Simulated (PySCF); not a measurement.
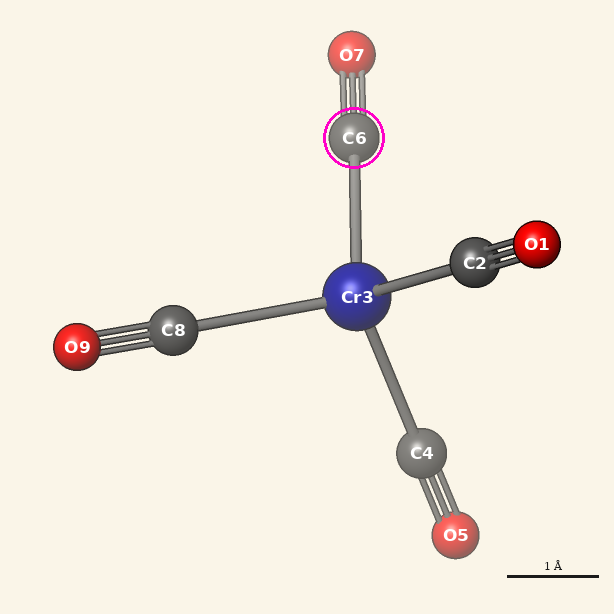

Orthographic view. Depth is shown by fading: the farther an atom, the more it takes the colour of the background. State: charge +1, sextet. Computed geometry: PBE0-D3(BJ)/def2-SVP optimisation. No frequency run is at hand to confirm it as a minimum. Other spin states may lie lower.

Q: Name the neighbours of the circled atom.

A: The circled atom is C6; it is bonded to Cr3, O7.

Q: Of C2 and Cr3, which is nearer the viewer?

A: C2; the bond to Cr3 points away from the viewer, so it looks shorter than its 2.16 Å.

Q: What is the shortest path along bonds from the circled atom to O5?

A: C6–Cr3–C4–O5, 3 bonds; through space the two are 4.53 Å apart.

Q: Which atom is nearest the viewer?

A: O1, 2.6 Å in front of the mean position.

The PBE0-D3(BJ)/def2-SVP geometry optimisation behind this (9 atoms in its input) needed 3.4 min on one thread of AMD EPYC 9R45, with a peak memory of 0.67 GiB. The host was shared with other jobs, which can slow a run.
